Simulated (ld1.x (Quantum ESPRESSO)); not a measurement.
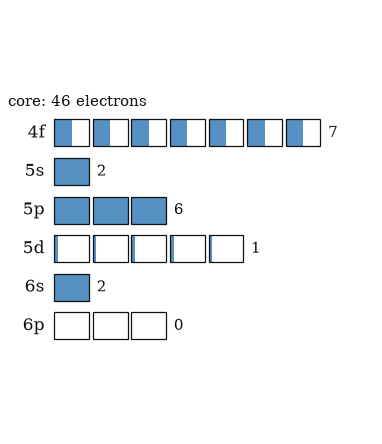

*The valence shells of the reference configuration: a box for each of the 2l + 1 orbitals, shaded by the share of the shell that is filled, with the electron count at the right.*

Run report: Gd, pseudopotential generation (part 1 of 2)

- system: gadolinium (Gd, Z = 64), core [Kr] 4d10, reference valence 4f7 5s2 5p6 5d1 6s2 6p0, valence charge 18.
- method: ultrasoft potential, PBE, scalar-relativistic, made with ld1.x (Quantum ESPRESSO) 7.5

## Input
```
 &input
   title='Gd', zed=64., rel=1, dft='PBE', iswitch=3,
   config='[Xe] 4f7 5d1 6s2 6p0',
   nld=4, rlderiv=3.20, eminld=-6.0, emaxld=5.0, deld=0.02
 /
 &inputp
   pseudotype=3, tm=.true., lloc=-1, rcloc=1.30,
   nlcc=.true., rcore=1.35,
   which_augfun='PSQ', rmatch_augfun_nc=.true.,
   file_pseudopw='Gd.UPF', file_wfcaegen='ae.wfc', file_wfcncgen='nc.wfc', file_beta='beta', file_chi='chi', file_wfcusgen='us.wfc'
 /
8
5S  1  0   2.00   0.00  1.70  2.05  0.0
6S  2  0   2.00   0.00  1.70  2.05  0.0
5P  2  1   6.00   0.00  2.60  2.90  0.0
6P  3  1   0.00   0.00  2.60  2.90  0.0
5D  3  2   1.00   0.00  2.35  2.95  0.0
5D  3  2   0.00   0.50  2.35  2.95  0.0
4F  4  3   7.00   0.00  0.95  1.30  0.0
4F  4  3   0.00   4.25  0.95  1.30  0.0
 &test
   configts(1)='4f7 5s2 5p6 5d1 6s2 6p0'
 /
```

## Input of the test run
```
 &input
   title='Gd', zed=64., rel=1, dft='PBE', iswitch=2,
   config='[Xe] 4f7 5d1 6s2 6p0'
 /
 &test
   file_pseudo='Gd.UPF', nconf=8,
   configts(1)='4f7 5s2 5p6 5d1 6s2 6p0',
   configts(2)='4f7 5s2 5p6 5d1 6s1 6p0',
   configts(3)='4f7 5s2 5p6 5d1 6s0 6p0',
   configts(4)='4f7 5s2 5p6 5d0 6s0 6p0',
   configts(5)='4f7 5s2 5p6 5d1 6s1 6p1',
   configts(6)='4f8 5s2 5p6 5d0 6s1 6p0',
   configts(7)='4f8 5s2 5p6 5d1 6s0 6p0',
   configts(8)='4f6 5s2 5p6 5d2 6s2 6p0'
 /
```

Hardware: 1 CPU thread, shared host.

Run as:
```bash
ld1.x < Gd.in > Gd.out
```

## Log
```
     Program LD1 v.7.5
     --------------------------- All-electron run ----------------------------

     Gd
     scalar relativistic calculation

     atomic number is 64.00
     dft =PBE   lsd =0 sic =0 latt =0  beta=0.20 tr2=1.0E-14
     Exchange-correlation= PBE
                           (   1   4   3   4   0   0   0)
     mesh =1263 r(mesh) = 101.10069 a.u. xmin = -7.00 dx = 0.01250
     1 Ry =  13.60569312 eV, c = 137.03599908

     n l     nl                  e(Ry)          e(Ha)          e(eV)
     1 0     1S 1( 2.00)     -3682.6465     -1841.3232    -50104.9578
     2 0     2S 1( 2.00)      -608.0523      -304.0261     -8272.9725
     2 1     2P 1( 6.00)      -541.0631      -270.5315     -7361.5380
     3 0     3S 1( 2.00)      -134.8010       -67.4005     -1834.0609
     3 1     3P 1( 6.00)      -114.0520       -57.0260     -1551.7563
     4 0     4S 1( 2.00)       -27.1531       -13.5766      -369.4372
     4 1     4P 1( 6.00)       -20.3145       -10.1572      -276.3922
     3 2     3D 1(10.00)       -86.6770       -43.3385     -1179.3013
     5 0     5S 1( 2.00)        -3.6558        -1.8279       -49.7402
     5 1     5P 1( 6.00)        -2.0039        -1.0019       -27.2641
     4 2     4D 1(10.00)       -10.8571        -5.4285      -147.7178
     4 3     4F 1( 7.00)        -0.6392        -0.3196        -8.6969
     5 2     5D 1( 1.00)        -0.1862        -0.0931        -2.5327
     6 0     6S 1( 2.00)        -0.3032        -0.1516        -4.1258
     6 1     6P 1( 0.00)        -0.0980        -0.0490        -1.3329

     final scf error:  4.0E-15 reached in  34 iterations

     Etot =  -22542.247590 Ry,  -11271.123795 Ha, -306702.903007 eV

     Ekin =   24207.990307 Ry,   12103.995153 Ha,  329366.487240 eV
     Encl =  -54990.239645 Ry,  -27495.119823 Ha, -748180.325376 eV
     Eh   =    8737.032733 Ry,    4368.516366 Ha,  118873.386168 eV
     Exc  =    -497.030984 Ry,    -248.515492 Ha,   -6762.451039 eV

     normalization and overlap integrals

     s(1S/1S) =  1.000000  <r> =   0.0219  <r2> =    0.0007  r(max) =   0.0140
     s(2S/2S) =  1.000000  <r> =   0.0933  <r2> =    0.0103  r(max) =   0.0794
     s(2P/2P) =  1.000000  <r> =   0.0824  <r2> =    0.0083  r(max) =   0.0642
     s(3S/3S) =  1.000000  <r> =   0.2444  <r2> =    0.0682  r(max) =   0.2239
     s(3P/3P) =  1.000000  <r> =   0.2430  <r2> =    0.0684  r(max) =   0.2212
     s(4S/4S) =  1.000000  <r> =   0.5528  <r2> =    0.3448  r(max) =   0.5174
     s(4P/4P) =  1.000000  <r> =   0.5851  <r2> =    0.3893  r(max) =   0.5372
     s(3D/3D) =  1.000000  <r> =   0.2212  <r2> =    0.0575  r(max) =   0.1811
     s(5S/5S) =  1.000000  <r> =   1.3324  <r2> =    1.9970  r(max) =   1.1956
     s(5P/5P) =  1.000000  <r> =   1.5609  <r2> =    2.7695  r(max) =   1.3547
     s(4D/4D) =  1.000000  <r> =   0.6359  <r2> =    0.4690  r(max) =   0.5577
     s(4F/4F) =  1.000000  <r> =   0.8661  <r2> =    0.9898  r(max) =   0.5647
     s(5D/5D) =  1.000000  <r> =   2.8481  <r2> =   10.0759  r(max) =   1.9467
     s(6S/6S) =  1.000000  <r> =   3.9903  <r2> =   18.1072  r(max) =   3.3741
     s(6P/6P) =  1.000000  <r> =   5.6409  <r2> =   36.7719  r(max) =   4.5545

     ------------------------ End of All-electron run ------------------------

     --------------------- Generating US pseudopotential ---------------------

      Generating local potential from pseudized AE potential:
      Matching radius rcloc =   1.3000

      Local pseudo, rcloc= 1.305 Estimated cut-off energy=    14.55 Ry

      Computing core charge for nlcc:

       r > 1.35 : true rho core
       r < 1.35 : rho core = a sin(br)/r    a=   1.73  b=   2.09

      Integrated core pseudo-charge :   1.30
      Wfc-us  5S rcutus= 2.046  Estimated cut-off energy=    13.03 Ry
      Wfc-us  6S rcutus= 2.046  Estimated cut-off energy=    25.91 Ry
      Wfc-us  5P rcutus= 2.904  Estimated cut-off energy=    10.41 Ry
      Wfc-us  6P rcutus= 2.904  Estimated cut-off energy=    19.53 Ry
      Wfc-us  5D rcutus= 2.978  Estimated cut-off energy=    12.92 Ry
      Wfc-us  5D rcutus= 2.978  Estimated cut-off energy=    18.81 Ry
      Wfc-us  4F rcutus= 1.305  Estimated cut-off energy=    93.32 Ry
      Wfc-us  4F rcutus= 1.305  Estimated cut-off energy=    80.86 Ry

     Q pseudized with Bessel functions
     Expected ecutrho=     738.2491 due to l1=  3   l2=  3

     ------------------- End of pseudopotential generation -------------------

     --------------------------- All-electron run ----------------------------

     Gd
     scalar relativistic calculation

     atomic number is 64.00
     dft =PBE   lsd =0 sic =0 latt =0  beta=0.20 tr2=1.0E-14
     Exchange-correlation= PBE
                           (   1   4   3   4   0   0   0)
     mesh =1263 r(mesh) = 101.10069 a.u. xmin = -7.00 dx = 0.01250
     1 Ry =  13.60569312 eV, c = 137.03599908

     n l     nl                  e(Ry)          e(Ha)          e(eV)
     1 0     1S 1( 2.00)     -3682.6465     -1841.3232    -50104.9578
     2 0     2S 1( 2.00)      -608.0523      -304.0261     -8272.9725
     2 1     2P 1( 6.00)      -541.0631      -270.5315     -7361.5380
     3 0     3S 1( 2.00)      -134.8010       -67.4005     -1834.0609
     3 1     3P 1( 6.00)      -114.0520       -57.0260     -1551.7563
     4 0     4S 1( 2.00)       -27.1531       -13.5766      -369.4372
     4 1     4P 1( 6.00)       -20.3145       -10.1572      -276.3922
     3 2     3D 1(10.00)       -86.6770       -43.3385     -1179.3013
     5 0     5S 1( 2.00)        -3.6558        -1.8279       -49.7402
     5 1     5P 1( 6.00)        -2.0039        -1.0019       -27.2641
     4 2     4D 1(10.00)       -10.8571        -5.4285      -147.7178
     4 3     4F 1( 7.00)        -0.6392        -0.3196        -8.6969
     5 2     5D 1( 1.00)        -0.1862        -0.0931        -2.5327
     6 0     6S 1( 2.00)        -0.3032        -0.1516        -4.1258
     6 1     6P 1( 0.00)        -0.0980        -0.0490        -1.3329

     final scf error:  4.0E-15 reached in  34 iterations

     Etot =  -22542.247590 Ry,  -11271.123795 Ha, -306702.903007 eV

     Ekin =   24207.990307 Ry,   12103.995153 Ha,  329366.487240 eV
     Encl =  -54990.239645 Ry,  -27495.119823 Ha, -748180.325376 eV
     Eh   =    8737.032733 Ry,    4368.516366 Ha,  118873.386168 eV
     Exc  =    -497.030984 Ry,    -248.515492 Ha,   -6762.451039 eV

     normalization and overlap integrals

     s(1S/1S) =  1.000000  <r> =   0.0219  <r2> =    0.0007  r(max) =   0.0140
     s(2S/2S) =  1.000000  <r> =   0.0933  <r2> =    0.0103  r(max) =   0.0794
     s(2P/2P) =  1.000000  <r> =   0.0824  <r2> =    0.0083  r(max) =   0.0642
     s(3S/3S) =  1.000000  <r> =   0.2444  <r2> =    0.0682  r(max) =   0.2239
     s(3P/3P) =  1.000000  <r> =   0.2430  <r2> =    0.0684  r(max) =   0.2212
     s(4S/4S) =  1.000000  <r> =   0.5528  <r2> =    0.3448  r(max) =   0.5174
     s(4P/4P) =  1.000000  <r> =   0.5851  <r2> =    0.3893  r(max) =   0.5372
     s(3D/3D) =  1.000000  <r> =   0.2212  <r2> =    0.0575  r(max) =   0.1811
     s(5S/5S) =  1.000000  <r> =   1.3324  <r2> =    1.9970  r(max) =   1.1956
     s(5P/5P) =  1.000000  <r> =   1.5609  <r2> =    2.7695  r(max) =   1.3547
     s(4D/4D) =  1.000000  <r> =   0.6359  <r2> =    0.4690  r(max) =   0.5577
     s(4F/4F) =  1.000000  <r> =   0.8661  <r2> =    0.9898  r(max) =   0.5647
     s(5D/5D) =  1.000000  <r> =   2.8481  <r2> =   10.0759  r(max) =   1.9467
     s(6S/6S) =  1.000000  <r> =   3.9903  <r2> =   18.1072  r(max) =   3.3741
     s(6P/6P) =  1.000000  <r> =   5.6409  <r2> =   36.7719  r(max) =   4.5545

     ------------------------ End of All-electron run ------------------------

     Computing logarithmic derivative in   3.18957
     Computing logarithmic derivative in   3.18957
     Computing the partial wave expansion
     R is outside the sphere for l=    0 j= 0.00
     R is outside the sphere for l=    0 j= 0.00
     R is outside the sphere for l=    1 j= 0.00
     R is outside the sphere for l=    1 j= 0.00
     R is outside the sphere for l=    2 j= 0.00
     R is outside the sphere for l=    2 j= 0.00
     R is outside the sphere for l=    3 j= 0.00
     R is outside the sphere for l=    3 j= 0.00

     ---------------------- Testing the pseudopotential ----------------------

     Gd
     scalar relativistic calculation

     atomic number is 64.00   valence charge is 18.00
     dft =PBE   lsd =0 sic =0 latt =0  beta=0.20 tr2=1.0E-14
     mesh =1263 r(mesh) = 101.10069 xmin = -7.00 dx = 0.01250

     n l     nl             e AE (Ry)        e PS (Ry)    De AE-PS (Ry)
     4 3     4F   1( 7.00)       -0.63921       -0.63885       -0.00035
     1 0     5S   1( 2.00)       -3.65584       -3.65576       -0.00008
     2 1     5P   1( 6.00)       -2.00387       -2.00377       -0.00011
     3 2     5D   1( 1.00)       -0.18615       -0.18614       -0.00002
     2 0     6S   1( 2.00)       -0.30324       -0.30323       -0.00001
     3 1     6P   1( 0.00)       -0.09796       -0.09799        0.00003

     eps = 4.2E-15  iter =  9

     Etot =  -22542.247590 Ry,  -11271.123795 Ha, -306702.903007 eV
     Etotps =  -225.912676 Ry,    -112.956338 Ha,   -3073.698538 eV

     Ekin =      64.918706 Ry,      32.459353 Ha,     883.263988 eV
     Encl =    -571.345595 Ry,    -285.672797 Ha,   -7773.552827 eV
     Ehrt =     206.354941 Ry,     103.177470 Ha,    2807.601996 eV
     Ecxc =     -26.132774 Ry,     -13.066387 Ha,    -355.554502 eV
     (Ecc =      -1.145732 Ry,      -0.572866 Ha,     -15.588483 eV)
     Epseu=     100.292046 Ry,      50.146023 Ha,    1364.542806 eV

     ---------------------- End of pseudopotential test ----------------------
```

## Output of the test run (extracts)
```
     ---------------------- Testing the pseudopotential ----------------------

     Gd
     scalar relativistic calculation

     atomic number is 64.00   valence charge is 18.00
     dft =PBE   lsd =0 sic =0 latt =0  beta=0.20 tr2=1.0E-14
     mesh =1263 r(mesh) = 101.10069 xmin = -7.00 dx = 0.01250

     n l     nl             e AE (Ry)        e PS (Ry)    De AE-PS (Ry)
     4 3     4F   1( 7.00)       -0.63921       -0.63885       -0.00035
     1 0     5S   1( 2.00)       -3.65584       -3.65576       -0.00008
     2 1     5P   1( 6.00)       -2.00387       -2.00377       -0.00011
     3 2     5D   1( 1.00)       -0.18615       -0.18614       -0.00002
     2 0     6S   1( 2.00)       -0.30324       -0.30323       -0.00001
     3 1     6P   1( 0.00)       -0.09796       -0.09799        0.00003

     eps = 4.2E-15  iter =  9

     Etot =  -22542.247590 Ry,  -11271.123795 Ha, -306702.903008 eV
     Etotps =  -225.912676 Ry,    -112.956338 Ha,   -3073.698538 eV

     Ekin =      64.918706 Ry,      32.459353 Ha,     883.263989 eV
     Encl =    -571.345595 Ry,    -285.672797 Ha,   -7773.552827 eV
     Ehrt =     206.354941 Ry,     103.177470 Ha,    2807.601996 eV
     Ecxc =     -26.132774 Ry,     -13.066387 Ha,    -355.554502 eV
     (Ecc =      -1.145732 Ry,      -0.572866 Ha,     -15.588483 eV)
     Epseu=     100.292046 Ry,      50.146023 Ha,    1364.542806 eV

     ---------------------- End of pseudopotential test ----------------------

     ---------------------- Testing the pseudopotential ----------------------

     Gd
     scalar relativistic calculation

     atomic number is 64.00   valence charge is 18.00
     dft =PBE   lsd =0 sic =0 latt =0  beta=0.20 tr2=1.0E-14
     mesh =1263 r(mesh) = 101.10069 xmin = -7.00 dx = 0.01250

     n l     nl             e AE (Ry)        e PS (Ry)    De AE-PS (Ry)
     4 3     4F   1( 7.00)       -1.10470       -1.10218       -0.00252
     1 0     5S   1( 2.00)       -4.12176       -4.12261        0.00086
     2 1     5P   1( 6.00)       -2.46922       -2.46928        0.00006
     3 2     5D   1( 1.00)       -0.61762       -0.61793        0.00031
     2 0     6S   1( 1.00)       -0.68174       -0.68182        0.00008
     3 1     6P   1( 0.00)       -0.42135       -0.42371        0.00236

     eps = 1.8E-15  iter =  9

     Etot =  -22541.759205 Ry,  -11270.879602 Ha, -306696.258189 eV
     Etotps =  -225.424133 Ry,    -112.712067 Ha,   -3067.051576 eV
     dEtot_ae =       0.488385 Ry
     dEtot_ps =       0.488543 Ry,   Delta E=      -0.000158 Ry

     Ekin =      64.362102 Ry,      32.181051 Ha,     875.691003 eV
     Encl =    -563.025033 Ry,    -281.512517 Ha,   -7660.345820 eV
     Ehrt =     198.298627 Ry,      99.149314 Ha,    2697.990270 eV
     Ecxc =     -25.840287 Ry,     -12.920143 Ha,    -351.575012 eV
     (Ecc =      -1.145732 Ry,      -0.572866 Ha,     -15.588483 eV)
     Epseu=     100.780458 Ry,      50.390229 Ha,    1371.187983 eV

     ---------------------- End of pseudopotential test ----------------------

     ---------------------- Testing the pseudopotential ----------------------

     Gd
     scalar relativistic calculation

     atomic number is 64.00   valence charge is 18.00
     dft =PBE   lsd =0 sic =0 latt =0  beta=0.20 tr2=1.0E-14
     mesh =1263 r(mesh) = 101.10069 xmin = -7.00 dx = 0.01250

     n l     nl             e AE (Ry)        e PS (Ry)    De AE-PS (Ry)
     4 3     4F   1( 7.00)       -1.65115       -1.65127        0.00012
     1 0     5S   1( 2.00)       -4.66838       -4.67000        0.00162
     2 1     5P   1( 6.00)       -3.01217       -3.01182       -0.00035
     3 2     5D   1( 1.00)       -1.11556       -1.11428       -0.00128
     2 0     6S   1( 0.00)       -1.10492       -1.10340       -0.00152
     3 1     6P   1( 0.00)       -0.78877       -0.80037        0.01160  !

     eps = 6.3E-15  iter = 10

     Etot =  -22540.869868 Ry,  -11270.434934 Ha, -306684.158152 eV
     Etotps =  -224.534623 Ry,    -112.267311 Ha,   -3054.949175 eV
     dEtot_ae =       1.377721 Ry
     dEtot_ps =       1.378053 Ry,   Delta E=      -0.000331 Ry

     Ekin =      62.946650 Ry,      31.473325 Ha,     856.432804 eV
     Encl =    -553.082056 Ry,    -276.541028 Ha,   -7525.064729 eV
     Ehrt =     189.312122 Ry,      94.656061 Ha,    2575.722636 eV
     Ecxc =     -25.523736 Ry,     -12.761868 Ha,    -347.268113 eV
     (Ecc =      -1.145732 Ry,      -0.572866 Ha,     -15.588483 eV)
     Epseu=     101.812397 Ry,      50.906198 Ha,    1385.228228 eV

     ---------------------- End of pseudopotential test ----------------------

     ---------------------- Testing the pseudopotential ----------------------

     Gd
     scalar relativistic calculation

     atomic number is 64.00   valence charge is 18.00
     dft =PBE   lsd =0 sic =0 latt =0  beta=0.20 tr2=1.0E-14
     mesh =1263 r(mesh) = 101.10069 xmin = -7.00 dx = 0.01250

     n l     nl             e AE (Ry)        e PS (Ry)    De AE-PS (Ry)
     4 3     4F   1( 7.00)       -2.47659       -2.52259        0.04600  !
     1 0     5S   1( 2.00)       -5.48891       -5.54330        0.05439  !
     2 1     5P   1( 6.00)       -3.81042       -3.85262        0.04220  !
     3 2     5D   1( 0.00)       -1.81445       -1.95451        0.14006  !
     2 0     6S   1( 0.00)       -1.65594       -1.67116        0.01521  !
     3 1     6P   1( 0.00)       -1.26012       -1.36538        0.10526  !

     eps = 2.7E-15  iter = 13

     Etot =  -22539.411998 Ry,  -11269.705999 Ha, -306664.322822 eV
     Etotps =  -223.061509 Ry,    -111.530754 Ha,   -3034.906438 eV
     dEtot_ae =       2.835591 Ry
     dEtot_ps =       2.851167 Ry,   Delta E=      -0.015575 Ry

     Ekin =      61.687813 Ry,      30.843906 Ha,     839.305446 eV
     Encl =    -537.471984 Ry,    -268.735992 Ha,   -7312.678876 eV
     Ehrt =     175.843112 Ry,      87.921556 Ha,    2392.467417 eV
     Ecxc =     -24.786698 Ry,     -12.393349 Ha,    -337.240205 eV
     (Ecc =      -1.145732 Ry,      -0.572866 Ha,     -15.588483 eV)
     Epseu=     101.666249 Ry,      50.833124 Ha,    1383.239780 eV

     ---------------------- End of pseudopotential test ----------------------

     ---------------------- Testing the pseudopotential ----------------------

     Gd
     scalar relativistic calculation

     atomic number is 64.00   valence charge is 18.00
     dft =PBE   lsd =0 sic =0 latt =0  beta=0.20 tr2=1.0E-14
     mesh =1263 r(mesh) = 101.10069 xmin = -7.00 dx = 0.01250

     n l     nl             e AE (Ry)        e PS (Ry)    De AE-PS (Ry)
     4 3     4F   1( 7.00)       -0.73425       -0.76547        0.03122  !
     1 0     5S   1( 2.00)       -3.75180       -3.76372        0.01191  !
     2 1     5P   1( 6.00)       -2.09885       -2.11000        0.01115  !
     3 2     5D   1( 1.00)       -0.26098       -0.26209        0.00111
     2 0     6S   1( 1.00)       -0.35707       -0.35704       -0.00003
     3 1     6P   1( 1.00)       -0.14071       -0.13922       -0.00149

     eps = 2.2E-15  iter = 12

     Etot =  -22542.036752 Ry,  -11271.018376 Ha, -306700.034420 eV
     Etotps =  -225.700989 Ry,    -112.850495 Ha,   -3070.818400 eV
     dEtot_ae =       0.210837 Ry
     dEtot_ps =       0.211686 Ry,   Delta E=      -0.000849 Ry

     Ekin =      65.787605 Ry,      32.893803 Ha,     895.085968 eV
     Encl =    -568.826433 Ry,    -284.413216 Ha,   -7739.277883 eV
     Ehrt =     204.401516 Ry,     102.200758 Ha,    2781.024302 eV
     Ecxc =     -26.011802 Ry,     -13.005901 Ha,    -353.908593 eV
     (Ecc =      -1.145732 Ry,      -0.572866 Ha,     -15.588483 eV)
     Epseu=      98.948124 Ry,      49.474062 Ha,    1346.257806 eV

     ---------------------- End of pseudopotential test ----------------------

     ---------------------- Testing the pseudopotential ----------------------

     Gd
     scalar relativistic calculation

     atomic number is 64.00   valence charge is 18.00
     dft =PBE   lsd =0 sic =0 latt =0  beta=0.20 tr2=1.0E-14
     mesh =1263 r(mesh) = 101.10069 xmin = -7.00 dx = 0.01250

     n l     nl             e AE (Ry)        e PS (Ry)    De AE-PS (Ry)
     4 3     4F   1( 8.00)       -0.67398       -0.58513       -0.08885  !
     1 0     5S   1( 2.00)       -3.85139       -3.80707       -0.04432  !
     2 1     5P   1( 6.00)       -2.25071       -2.17246       -0.07825  !
     3 2     5D   1( 0.00)       -0.51782       -0.52360        0.00578  !
     2 0     6S   1( 1.00)       -0.63451       -0.63505        0.00054
     3 1     6P   1( 0.00)       -0.39465       -0.51304        0.11839  !

     eps = 7.6E-15  iter = 13

     Etot =  -22542.077488 Ry,  -11271.038744 Ha, -306700.588658 eV
     Etotps =  -225.683287 Ry,    -112.841644 Ha,   -3070.577549 eV
     dEtot_ae =       0.170102 Ry
     dEtot_ps =       0.229389 Ry,   Delta E=      -0.059287 Ry

     Ekin =      70.127621 Ry,      35.063810 Ha,     954.134884 eV
     Encl =    -574.934921 Ry,    -287.467460 Ha,   -7822.388096 eV
     Ehrt =     204.863250 Ry,     102.431625 Ha,    2787.306516 eV
     Ecxc =     -26.582199 Ry,     -13.291099 Ha,    -361.669239 eV
     (Ecc =      -1.145732 Ry,      -0.572866 Ha,     -15.588483 eV)
     Epseu=     100.842961 Ry,      50.421481 Ha,    1372.038386 eV
```

(Continued in part 2.) Outcome of the run: generated, but the overlap operator is not positive, so unusable.

Time and hardware: the calculation behind this took 3.9 s of wall time on one thread (processor not recorded).
